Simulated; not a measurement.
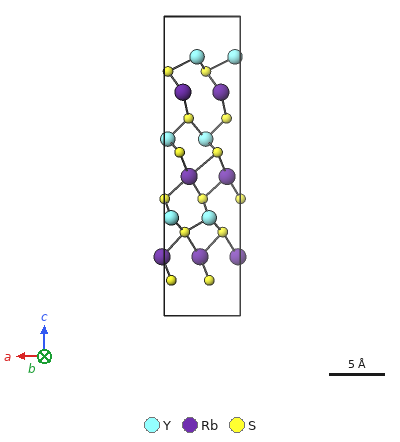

Figure 1. The starting structure (ball-and-stick view of the 2 × 1 repeat of the cell, with the vacuum cut short, along the b axis).

# RbYS2: molecular dynamics

RbYS2 (slab, 12 atoms in the cell), computed with DFT, PBE, plane waves, PAW, no spin polarisation.

The structure is a generated slab. The run did not end well.

Input
```yaml
crystal:
  lattice:
    - [4.057708, 0.0, 0.0]
    - [-1.98105, -3.419929, 0.0]
    - [0.0, 0.0, 33.616436]
  atoms:
    - { symbol: "Y", position: [0.817609, 0.239655, 0.196211] }
    - { symbol: "Y", position: [0.909814, 0.794038, 0.413117] }
    - { symbol: "Y", position: [0.137281, 0.392109, 0.639566] }
    - { symbol: Rb, position: [0.060342, 0.817901, 0.089062] }
    - { symbol: Rb, position: [0.346612, 0.58644, 0.310166] }
    - { symbol: Rb, position: [0.510206, 0.118445, 0.542138] }
    - { symbol: S, position: [0.815094, 0.236564, 0.024118] }
    - { symbol: S, position: [0.991249, 0.791944, 0.248477] }
    - { symbol: S, position: [0.360706, 0.531744, 0.470233] }
    - { symbol: S, position: [0.460792, 0.508979, 0.157125] }
    - { symbol: S, position: [0.597721, 0.142687, 0.376616] }
    - { symbol: S, position: [0.903108, 0.724057, 0.599371] }
kpoints:
  mp_grid: { grid: [4, 4, 1] }
magnetization:
  spin_polarized: false
scf:
  occupations: { method: fixed }
  max_iter: 75
hamiltonian:
  pseudopotentials: { kind: paw }
  xc: pbe
basis:
  ecutwfc: 420
md:
  timestep: 1.5
  n_steps: 8
  ensemble: nvt_langevin
  temperature: 600.0
  initial_velocities: maxwell_boltzmann
  seed: 361266
```

Command:
```bash
dft run input.yaml --threads 2 --pin off --max-ram 2560MiB --backend cpu --events-out ev --progress --plain --runs-dir out
```

Log
```
Warning: md: disabling space-group detection — thermal motion breaks the input geometry's symmetry, so no spatial operation reduces the k-mesh or symmetrises the density; time reversal is kept, so that k and −k are solved as one point where they differ and the mesh holds both, and exact exchange and, on two spinor components, a DFT+U term hold to it where the run has them: on two components no moment then forms, and a state that bears one, which a typed moment (crystal.atoms[].spin; refused beside efield: under a hybrid functional) reaches, can lie lower, under hf by electronvolts; crystal.symmetry.detect: false (a key that needs symmetry detection or time reversal refuses this as the deck is read) with time_reversal: false beside it drops time reversal too
Engine: dft, aarch64-unknown-linux-gnu
Pseudopotentials: kind: paw
Pseudopotential: Y, paw, valence charge 11, recommended cutoff 420 eV (normal), Y.paw
Pseudopotential: Rb, paw, valence charge 9, recommended cutoff 420 eV (normal), Rb.paw
Pseudopotential: S, paw, valence charge 6, recommended cutoff 420 eV (normal), S.paw
Functional definition: PBE
  parameter kappa = 0.804
  parameter beta = 0.06672455060314922
  exchange = pbe_x(kappa = kappa, mu = beta*pi^2/3)
  correlation = pbe_c(beta = beta)
Crystal: 12 atoms, lattice volume = 466.498 Å³
Basis set: ecut = 420 eV, 9185 PW (Γ), exchange–correlation on 60×54×450 points (8 copies of the dense FFT grid, shifted against one another)
Bands: 60, of which v1, the nominal top of the filled ones, is band 48 counted from 1 (47 counted from 0)
Symmetry: 1 space group operations
k-points: 10 of 16 (time reversal used)
Non-local potential: Y, projectors of the file, l = 0: 3, l = 1: 2, l = 2: 2, l = 3: 1
Non-local potential: Rb, projectors of the file, l = 0: 3, l = 1: 2, l = 2: 2
Non-local potential: S, projectors of the file, l = 0: 2, l = 1: 2, l = 2: 2
PAW form: soft (Blöchl's): semilocal exchange-correlation on the pseudo side does not see the compensation charge
PAW one-centre angular grid: Y, 590 points (default); XC on 64 Gauss nodes
PAW one-centre angular grid: Rb, 110 points (default); XC on 64 Gauss nodes
PAW one-centre angular grid: S, 110 points (default); XC on 64 Gauss nodes
Initial density: superposition of atomic densities (neutral atoms: chi_scale 0, normalization atom), corrected by the library's trained network
Initial wavefunctions: pseudopotential atomic-orbital guess
Functional: x = pbe(κ = 0.804, μ = 0.2195149727645171), c = pbe(β = 0.06672455060314922)
SCF iter   1: F=—  HF=-26777.397331 eV  |F-HF|=—  |Δ(HF+E_count)|=         —  Δρ=2.18e-2  dr2=9.68e1  ethr=1.77e-3  ⟨swp⟩=6.8  Hψ=2362  notcnv=0  defer=97
preconditioner: auto → Resta (q_TF=auto, 2.096 Å⁻¹)  ε∞=3.3  [insulator: Δε(μ)=0.045 eV  Ē_g=9.246 eV  n_scr=88 (ndim 8)  ℏωp=14.0 eV  f_vac=0.274  ε∞_Penn≈3.3  vacuum switching on, ρ_ref=6.2e-3 e/Å³]
SCF iter   2: F=—  HF=-26929.454232 eV  |F-HF|=—  |Δ(HF+E_count)|=    1.52e2  Δρ=1.78e-1  dr2=1.35e4  ethr=1.77e-3  ⟨swp⟩=16.7  Hψ=5082  notcnv=0  defer=96  recentre
SCF iter   3: F=—  HF=-26776.106994 eV  |F-HF|=—  |Δ(HF+E_count)|=    1.53e2  Δρ=2.02e-2  dr2=9.42e1  ethr=1.77e-3  ⟨swp⟩=5.5  Hψ=2082  notcnv=0  defer=87
SCF iter   4: F=—  HF=-26774.178312 eV  |F-HF|=—  |Δ(HF+E_count)|=    1.93e0  Δρ=5.05e-3  dr2=7.60e0  ethr=1.77e-3  ⟨swp⟩=1.1  Hψ=681  notcnv=0  defer=85
SCF iter   5: F=—  HF=-26774.118660 eV  |F-HF|=—  |Δ(HF+E_count)|=   5.97e-2  Δρ=8.48e-3  dr2=6.71e0  ethr=1.77e-3  ⟨swp⟩=1.0  Hψ=680  notcnv=0  defer=79
SCF iter   6: F=—  HF=-26774.140120 eV  |F-HF|=—  |Δ(HF+E_count)|=   2.15e-2  Δρ=4.68e-3  dr2=7.14e0  ethr=1.77e-3  ⟨swp⟩=1.0  Hψ=541  notcnv=0  defer=65
SCF iter   7: F=—  HF=-26774.066283 eV  |F-HF|=—  |Δ(HF+E_count)|=   7.38e-2  Δρ=3.73e-3  dr2=1.02e0  ethr=1.77e-3  ⟨swp⟩=1.0  Hψ=680  notcnv=0  defer=62
SCF iter   8: F=—  HF=-26774.119891 eV  |F-HF|=—  |Δ(HF+E_count)|=   5.36e-2  Δρ=1.12e-2  dr2=1.82e1  ethr=1.06e-3  ⟨swp⟩=1.0  Hψ=541  notcnv=0  defer=64  recentre
SCF iter   9: F=—  HF=-26774.080453 eV  |F-HF|=—  |Δ(HF+E_count)|=   3.94e-2  Δρ=6.87e-3  dr2=6.56e0  ethr=1.06e-3  ⟨swp⟩=1.0  Hψ=680  notcnv=0  defer=66
SCF iter  10: F=—  HF=-26774.177990 eV  |F-HF|=—  |Δ(HF+E_count)|=   9.75e-2  Δρ=7.67e-3  dr2=1.12e1  ethr=1.06e-3  ⟨swp⟩=1.3  Hψ=541  notcnv=0  defer=68
SCF iter  11: F=—  HF=-26774.132779 eV  |F-HF|=—  |Δ(HF+E_count)|=   4.52e-2  Δρ=6.43e-3  dr2=6.96e0  ethr=1.06e-3  ⟨swp⟩=1.0  Hψ=680  notcnv=0  defer=68
SCF iter  12: F=—  HF=-26774.125840 eV  |F-HF|=—  |Δ(HF+E_count)|=   6.94e-3  Δρ=7.78e-3  dr2=1.10e1  ethr=1.06e-3  ⟨swp⟩=1.0  Hψ=538  notcnv=0  defer=63
SCF iter  13: F=—  HF=-26774.023254 eV  |F-HF|=—  |Δ(HF+E_count)|=   1.03e-1  Δρ=2.54e-3  dr2=7.72e-1  ethr=1.06e-3  ⟨swp⟩=1.0  Hψ=538  notcnv=0  defer=65
SCF iter  14: F=—  HF=-26774.018958 eV  |F-HF|=—  |Δ(HF+E_count)|=   4.30e-3  Δρ=5.95e-3  dr2=6.51e0  ethr=8.04e-4  ⟨swp⟩=1.0  Hψ=680  notcnv=0  defer=67  recentre
SCF iter  15: F=—  HF=-26774.042897 eV  |F-HF|=—  |Δ(HF+E_count)|=   2.39e-2  Δρ=5.99e-3  dr2=6.63e0  ethr=8.04e-4  ⟨swp⟩=1.0  Hψ=537  notcnv=0  defer=65
SCF iter  16: F=—  HF=-26774.032197 eV  |F-HF|=—  |Δ(HF+E_count)|=   1.07e-2  Δρ=6.26e-3  dr2=6.52e0  ethr=8.04e-4  ⟨swp⟩=1.0  Hψ=680  notcnv=0  defer=62
SCF iter  17: F=—  HF=-26774.019402 eV  |F-HF|=—  |Δ(HF+E_count)|=   1.28e-2  Δρ=2.29e-3  dr2=7.62e-1  ethr=8.04e-4  ⟨swp⟩=1.0  Hψ=538  notcnv=0  defer=62
SCF iter  18: F=—  HF=-26774.018241 eV  |F-HF|=—  |Δ(HF+E_count)|=   1.16e-3  Δρ=2.31e-3  dr2=7.61e-1  ethr=7.94e-4  ⟨swp⟩=1.0  Hψ=538  notcnv=0  defer=62
SCF iter  19: F=—  HF=-26774.019407 eV  |F-HF|=—  |Δ(HF+E_count)|=   1.17e-3  Δρ=3.01e-3  dr2=7.74e-1  ethr=7.92e-4  ⟨swp⟩=1.0  Hψ=538  notcnv=0  defer=61
SCF iter  20: F=—  HF=-26774.017515 eV  |F-HF|=—  |Δ(HF+E_count)|=   1.89e-3  Δρ=2.28e-3  dr2=7.56e-1  ethr=7.92e-4  ⟨swp⟩=1.0  Hψ=538  notcnv=0  defer=61
SCF iter  21: F=—  HF=-26774.020677 eV  |F-HF|=—  |Δ(HF+E_count)|=   3.16e-3  Δρ=3.50e-3  dr2=7.84e-1  ethr=7.88e-4  ⟨swp⟩=1.0  Hψ=680  notcnv=0  defer=61
SCF iter  22: F=—  HF=-26774.018076 eV  |F-HF|=—  |Δ(HF+E_count)|=   2.60e-3  Δρ=2.85e-3  dr2=7.69e-1  ethr=7.88e-4  ⟨swp⟩=1.0  Hψ=539  notcnv=0  defer=61
SCF iter  23: F=—  HF=-26774.014987 eV  |F-HF|=—  |Δ(HF+E_count)|=   3.09e-3  Δρ=2.16e-3  dr2=7.47e-1  ethr=7.88e-4  ⟨swp⟩=1.0  Hψ=539  notcnv=0  defer=61
SCF iter  24: F=—  HF=-26774.012121 eV  |F-HF|=—  |Δ(HF+E_count)|=   2.87e-3  Δρ=2.00e-3  dr2=7.36e-1  ethr=7.78e-4  ⟨swp⟩=1.0  Hψ=539  notcnv=0  defer=61
SCF iter  25: F=—  HF=-26774.032885 eV  |F-HF|=—  |Δ(HF+E_count)|=   2.08e-2  Δρ=5.91e-3  dr2=6.51e0  ethr=7.67e-4  ⟨swp⟩=1.0  Hψ=539  notcnv=0  defer=61  recentre
SCF iter  26: F=—  HF=-26774.010759 eV  |F-HF|=—  |Δ(HF+E_count)|=   2.21e-2  Δρ=2.82e-3  dr2=7.33e-1  ethr=7.67e-4  ⟨swp⟩=1.0  Hψ=666  notcnv=0  defer=63
SCF iter  27: F=—  HF=-26774.010045 eV  |F-HF|=—  |Δ(HF+E_count)|=   7.15e-4  Δρ=1.93e-3  dr2=7.31e-1  ethr=7.63e-4  ⟨swp⟩=1.0  Hψ=554  notcnv=0  defer=62
SCF iter  28: F=—  HF=-26774.011271 eV  |F-HF|=—  |Δ(HF+E_count)|=   1.23e-3  Δρ=2.74e-3  dr2=7.33e-1  ethr=7.62e-4  ⟨swp⟩=1.0  Hψ=540  notcnv=0  defer=61
SCF iter  29: F=—  HF=-26774.011691 eV  |F-HF|=—  |Δ(HF+E_count)|=   4.20e-4  Δρ=2.46e-3  dr2=7.31e-1  ethr=7.62e-4  ⟨swp⟩=1.0  Hψ=540  notcnv=0  defer=60
SCF iter  30: F=—  HF=-26774.017984 eV  |F-HF|=—  |Δ(HF+E_count)|=   6.29e-3  Δρ=6.07e-3  dr2=6.48e0  ethr=7.61e-4  ⟨swp⟩=1.0  Hψ=540  notcnv=0  defer=59  recentre
SCF iter  31: F=—  HF=-26774.011248 eV  |F-HF|=—  |Δ(HF+E_count)|=   6.74e-3  Δρ=2.40e-3  dr2=7.30e-1  ethr=7.61e-4  ⟨swp⟩=1.0  Hψ=540  notcnv=0  defer=60
SCF iter  32: F=—  HF=-26774.009113 eV  |F-HF|=—  |Δ(HF+E_count)|=   2.13e-3  Δρ=1.19e-3  dr2=2.40e-1  ethr=7.61e-4  ⟨swp⟩=1.0  Hψ=540  notcnv=0  defer=60
SCF iter  33: F=—  HF=-26774.009520 eV  |F-HF|=—  |Δ(HF+E_count)|=   4.07e-4  Δρ=2.67e-3  dr2=7.31e-1  ethr=2.50e-4  ⟨swp⟩=1.0  Hψ=540  notcnv=0  defer=60  recentre
SCF iter  34: F=—  HF=-26774.009723 eV  |F-HF|=—  |Δ(HF+E_count)|=   2.03e-4  Δρ=2.67e-3  dr2=7.31e-1  ethr=2.50e-4  ⟨swp⟩=1.0  Hψ=540  notcnv=0  defer=60
SCF iter  35: F=—  HF=-26774.009405 eV  |F-HF|=—  |Δ(HF+E_count)|=   3.18e-4  Δρ=2.61e-3  dr2=7.29e-1  ethr=2.50e-4  ⟨swp⟩=1.0  Hψ=540  notcnv=0  defer=60
SCF iter  36: F=—  HF=-26774.011619 eV  |F-HF|=—  |Δ(HF+E_count)|=   2.21e-3  Δρ=2.82e-3  dr2=7.38e-1  ethr=2.50e-4  ⟨swp⟩=1.0  Hψ=540  notcnv=0  defer=60
SCF iter  37: F=—  HF=-26774.009919 eV  |F-HF|=—  |Δ(HF+E_count)|=   1.70e-3  Δρ=2.53e-3  dr2=7.30e-1  ethr=2.50e-4  ⟨swp⟩=1.0  Hψ=540  notcnv=0  defer=60
SCF iter  38: F=—  HF=-26774.009904 eV  |F-HF|=—  |Δ(HF+E_count)|=   1.46e-5  Δρ=2.20e-3  dr2=7.30e-1  ethr=2.50e-4  ⟨swp⟩=1.0  Hψ=540  notcnv=0  defer=60
SCF iter  39: F=—  HF=-26774.009190 eV  |F-HF|=—  |Δ(HF+E_count)|=   7.15e-4  Δρ=2.07e-3  dr2=7.23e-1  ethr=2.50e-4  ⟨swp⟩=1.0  Hψ=540  notcnv=0  defer=60
SCF iter  40: F=—  HF=-26774.010351 eV  |F-HF|=—  |Δ(HF+E_count)|=   1.16e-3  Δρ=2.25e-3  dr2=7.32e-1  ethr=2.50e-4  ⟨swp⟩=1.0  Hψ=540  notcnv=0  defer=60
SCF iter  41: F=—  HF=-26774.011674 eV  |F-HF|=—  |Δ(HF+E_count)|=   1.32e-3  Δρ=2.02e-3  dr2=7.32e-1  ethr=2.50e-4  ⟨swp⟩=1.0  Hψ=540  notcnv=0  defer=60
SCF iter  42: F=—  HF=-26774.012203 eV  |F-HF|=—  |Δ(HF+E_count)|=   5.29e-4  Δρ=2.14e-3  dr2=7.35e-1  ethr=2.50e-4  ⟨swp⟩=1.0  Hψ=554  notcnv=0  defer=60
SCF iter  43: F=—  HF=-26774.012264 eV  |F-HF|=—  |Δ(HF+E_count)|=   6.12e-5  Δρ=2.39e-3  dr2=7.36e-1  ethr=2.50e-4  ⟨swp⟩=1.0  Hψ=540  notcnv=0  defer=59
SCF iter  44: F=—  HF=-26774.010480 eV  |F-HF|=—  |Δ(HF+E_count)|=   1.78e-3  Δρ=2.53e-3  dr2=7.34e-1  ethr=2.50e-4  ⟨swp⟩=1.0  Hψ=584  notcnv=0  defer=60
SCF iter  45: F=—  HF=-26774.015038 eV  |F-HF|=—  |Δ(HF+E_count)|=   4.56e-3  Δρ=6.12e-3  dr2=6.48e0  ethr=2.50e-4  ⟨swp⟩=1.0  Hψ=593  notcnv=0  defer=60  recentre
SCF iter  46: F=—  HF=-26774.010974 eV  |F-HF|=—  |Δ(HF+E_count)|=   4.06e-3  Δρ=3.06e-3  dr2=7.48e-1  ethr=2.50e-4  ⟨swp⟩=1.0  Hψ=570  notcnv=0  defer=60
SCF iter  47: F=—  HF=-26774.010536 eV  |F-HF|=—  |Δ(HF+E_count)|=   4.38e-4  Δρ=3.04e-3  dr2=7.46e-1  ethr=2.50e-4  ⟨swp⟩=1.0  Hψ=541  notcnv=0  defer=60
SCF iter  48: F=—  HF=-26774.009337 eV  |F-HF|=—  |Δ(HF+E_count)|=   1.20e-3  Δρ=2.67e-3  dr2=7.36e-1  ethr=2.50e-4  ⟨swp⟩=1.0  Hψ=555  notcnv=0  defer=60
SCF iter  49: F=—  HF=-26774.011247 eV  |F-HF|=—  |Δ(HF+E_count)|=   1.91e-3  Δρ=2.08e-3  dr2=7.32e-1  ethr=2.50e-4  ⟨swp⟩=1.0  Hψ=541  notcnv=0  defer=60
SCF iter  50: F=—  HF=-26774.009269 eV  |F-HF|=—  |Δ(HF+E_count)|=   1.98e-3  Δρ=2.46e-3  dr2=7.27e-1  ethr=2.50e-4  ⟨swp⟩=1.0  Hψ=541  notcnv=0  defer=60
SCF iter  51: F=—  HF=-26774.009010 eV  |F-HF|=—  |Δ(HF+E_count)|=   2.59e-4  Δρ=1.23e-3  dr2=3.42e-2  ethr=2.50e-4  ⟨swp⟩=1.0  Hψ=541  notcnv=0  defer=60
SCF iter  52: F=—  HF=-26774.008992 eV  |F-HF|=—  |Δ(HF+E_count)|=   1.85e-5  Δρ=1.65e-3  dr2=5.22e-1  ethr=3.56e-5  ⟨swp⟩=1.0  Hψ=541  notcnv=0  defer=60  recentre
SCF iter  53: F=—  HF=-26774.010206 eV  |F-HF|=—  |Δ(HF+E_count)|=   1.21e-3  Δρ=2.08e-3  dr2=7.29e-1  ethr=3.56e-5  ⟨swp⟩=1.0  Hψ=541  notcnv=0  defer=60
SCF iter  54: F=—  HF=-26774.009001 eV  |F-HF|=—  |Δ(HF+E_count)|=   1.21e-3  Δρ=2.12e-3  dr2=5.10e-1  ethr=3.56e-5  ⟨swp⟩=1.0  Hψ=555  notcnv=0  defer=60
SCF iter  55: F=—  HF=-26774.009026 eV  |F-HF|=—  |Δ(HF+E_count)|=   2.46e-5  Δρ=2.02e-3  dr2=7.15e-1  ethr=3.56e-5  ⟨swp⟩=1.0  Hψ=541  notcnv=0  defer=60
SCF iter  56: F=—  HF=-26774.009687 eV  |F-HF|=—  |Δ(HF+E_count)|=   6.62e-4  Δρ=2.01e-3  dr2=7.27e-1  ethr=3.56e-5  ⟨swp⟩=1.0  Hψ=541  notcnv=0  defer=60
SCF iter  57: F=—  HF=-26774.009108 eV  |F-HF|=—  |Δ(HF+E_count)|=   5.80e-4  Δρ=2.58e-3  dr2=7.30e-1  ethr=3.56e-5  ⟨swp⟩=1.0  Hψ=541  notcnv=0  defer=60
SCF iter  58: F=—  HF=-26774.009056 eV  |F-HF|=—  |Δ(HF+E_count)|=   5.22e-5  Δρ=2.37e-3  dr2=6.92e-1  ethr=3.56e-5  ⟨swp⟩=1.0  Hψ=541  notcnv=0  defer=60
SCF iter  59: F=—  HF=-26774.010028 eV  |F-HF|=—  |Δ(HF+E_count)|=   9.73e-4  Δρ=2.19e-3  dr2=7.28e-1  ethr=3.56e-5  ⟨swp⟩=1.0  Hψ=541  notcnv=0  defer=60
SCF iter  60: F=—  HF=-26774.010405 eV  |F-HF|=—  |Δ(HF+E_count)|=   3.76e-4  Δρ=6.03e-3  dr2=6.45e0  ethr=3.56e-5  ⟨swp⟩=1.0  Hψ=585  notcnv=0  defer=60  recentre
SCF iter  61: F=—  HF=-26774.009433 eV  |F-HF|=—  |Δ(HF+E_count)|=   9.72e-4  Δρ=2.56e-3  dr2=7.33e-1  ethr=3.56e-5  ⟨swp⟩=1.0  Hψ=541  notcnv=0  defer=60
SCF iter  62: F=—  HF=-26774.009531 eV  |F-HF|=—  |Δ(HF+E_count)|=   9.85e-5  Δρ=2.63e-3  dr2=7.34e-1  ethr=3.56e-5  ⟨swp⟩=1.0  Hψ=568  notcnv=0  defer=60
SCF iter  63: F=—  HF=-26774.014716 eV  |F-HF|=—  |Δ(HF+E_count)|=   5.19e-3  Δρ=6.07e-3  dr2=6.47e0  ethr=3.56e-5  ⟨swp⟩=1.0  Hψ=541  notcnv=0  defer=60  recentre
SCF iter  64: F=—  HF=-26774.014268 eV  |F-HF|=—  |Δ(HF+E_count)|=   4.48e-4  Δρ=6.06e-3  dr2=6.47e0  ethr=3.56e-5  ⟨swp⟩=1.0  Hψ=541  notcnv=0  defer=60
SCF iter  65: F=—  HF=-26774.014776 eV  |F-HF|=—  |Δ(HF+E_count)|=   5.08e-4  Δρ=6.06e-3  dr2=6.47e0  ethr=3.56e-5  ⟨swp⟩=1.0  Hψ=555  notcnv=0  defer=60
SCF iter  66: F=—  HF=-26774.022914 eV  |F-HF|=—  |Δ(HF+E_count)|=   8.14e-3  Δρ=6.13e-3  dr2=6.48e0  ethr=3.56e-5  ⟨swp⟩=1.0  Hψ=580  notcnv=0  defer=60
SCF iter  67: F=—  HF=-26774.043503 eV  |F-HF|=—  |Δ(HF+E_count)|=   2.06e-2  Δρ=6.21e-3  dr2=6.55e0  ethr=3.56e-5  ⟨swp⟩=1.0  Hψ=570  notcnv=0  defer=65
SCF iter  68: F=—  HF=-26774.055528 eV  |F-HF|=—  |Δ(HF+E_count)|=   1.20e-2  Δρ=6.28e-3  dr2=6.59e0  ethr=3.56e-5  ⟨swp⟩=1.0  Hψ=541  notcnv=0  defer=65
SCF iter  69: F=—  HF=-26774.049556 eV  |F-HF|=—  |Δ(HF+E_count)|=   5.97e-3  Δρ=6.26e-3  dr2=6.57e0  ethr=3.56e-5  ⟨swp⟩=1.0  Hψ=541  notcnv=0  defer=65
SCF iter  70: F=—  HF=-26774.050375 eV  |F-HF|=—  |Δ(HF+E_count)|=   8.19e-4  Δρ=6.31e-3  dr2=6.57e0  ethr=3.56e-5  ⟨swp⟩=1.0  Hψ=541  notcnv=0  defer=64
SCF iter  71: F=—  HF=-26774.068379 eV  |F-HF|=—  |Δ(HF+E_count)|=   1.80e-2  Δρ=6.60e-3  dr2=6.63e0  ethr=3.56e-5  ⟨swp⟩=1.2  Hψ=587  notcnv=0  defer=63
SCF iter  72: F=—  HF=-26774.020818 eV  |F-HF|=—  |Δ(HF+E_count)|=   4.76e-2  Δρ=5.79e-3  dr2=2.96e0  ethr=3.56e-5  ⟨swp⟩=1.0  Hψ=568  notcnv=0  defer=63
SCF iter  73: F=—  HF=-26774.042686 eV  |F-HF|=—  |Δ(HF+E_count)|=   2.19e-2  Δρ=5.92e-3  dr2=6.68e0  ethr=3.56e-5  ⟨swp⟩=1.0  Hψ=1273  notcnv=0  recentre
SCF iter  74: F=—  HF=-26774.030082 eV  |F-HF|=—  |Δ(HF+E_count)|=   1.26e-2  Δρ=3.01e-3  dr2=8.03e-1  ethr=3.56e-5  ⟨swp⟩=1.0  Hψ=1235  notcnv=0
SCF iter  75: F=—  HF=-26774.025198 eV  |F-HF|=—  |Δ(HF+E_count)|=   4.88e-3  Δρ=2.31e-3  dr2=7.79e-1  ethr=3.56e-5  ⟨swp⟩=1.0  Hψ=1193  notcnv=0
```

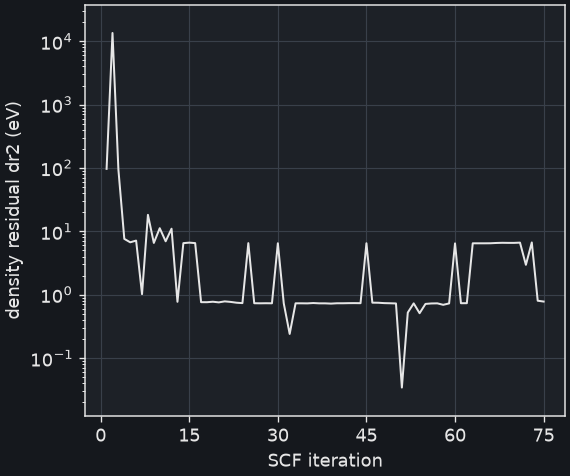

Figure 2. Convergence of the self-consistent field: density residual dr2 against the SCF iteration. The residual wanders between about 0.7 and 7 in the later steps with no lasting fall.

```
Error: did not converge after 75 iterations: dr2 = 7.79e-1 (threshold 1.00e-7), under the density mixer `msr1`, which `scf.mixing.algorithm: auto` chose by the deck's other keys (type `scf.mixing.algorithm: msr1` to keep it); at k-index 0, counted from 0 in this SCF's own list of k-points, the highest band that the last eigensolve's fill by count filled, 3.302548 eV, and the lowest that it left empty, 3.304845 eV, lay 2.297e-3 eV apart, the closest at any k-point: where those lie closer than the levels still move from one iteration to the next, and no symmetry of the run holds them equal, such a fill need not settle, and opposed starting moments at zero total moment, or else a narrow smearing, may settle it (`scf.occupations.method`, Limitations, in the input reference); raise `scf.max_iter`, which need not help a stalled SCF, or adjust the mixing (`scf.mixing`) or, under a smearing, its width (`scf.occupations.width`, in either direction: another width is another result); this run sums exchange and correlation on more points than the dense box has (`basis.xc_grid`), where a deck that converges on the dense box may not converge: try another level (where the key is left out runs that use forces, runs that use the stress, dielectric runs by a finite field, finite-displacement phonons, runs of phonons.displacement_patterns under a GGA or a meta-GGA, phonons by method: dfpt, dielectric runs by the response, runs on support functions, runs on PAW files under a meta-GGA or a hybrid on one, runs at kind: all_electron or under a hybrid on a GGA, runs under a text's formulas of a gradient, and runs on PAW files that evaluate rPW86 or Becke's exchange or LYP's correlation can take a finer level, which can go by the root key accuracy; a number is taken as typed), or, where it is served, `1`, the dense box, on which forces and the stress change with where the atoms sit on the grid; a lower level also moves a field's Born charges, by the response (dielectric, § Limitations, in the input reference) or by a finite field; under a meta-GGA, try another mixer (`scf.mixing.algorithm: anderson` or `broyden`); mind that the stability of the state on which such a run converges can go unchecked at the default of `scf.lower_state_search`; see `basis.xc_grid`, Limitations — the other mixer that `auto` picks from is left to try (`scf.mixing.algorithm: broyden`); it can need more iterations, either can converge an SCF that the other leaves open, and the two can end on different states; the input reference at `scf.mixing.algorithm` says more, and from which start to try it
```

What the run reported

- outcome: not converged
- hardware: 2 threads of Arm Neoverse V2, 24 GiB of memory available, shared host
- wall time: 40 s (CPU time 79 s)
- peak memory: 0.74 GiB

The input was spoiled on purpose: fixed occupations whatever the gap (`scf.occupations`). Fixed occupations are valid only where a gap stays open. The run did not converge: “did not converge after 75 iterations: dr2 = 7.79e-1 (threshold 1.00e-7), under the density mixer `msr1`, which `scf.mixing.algorithm: auto` chose by the deck's other keys (type `scf.mixing.algorithm: msr1` to keep it) …” Its last values are not results.
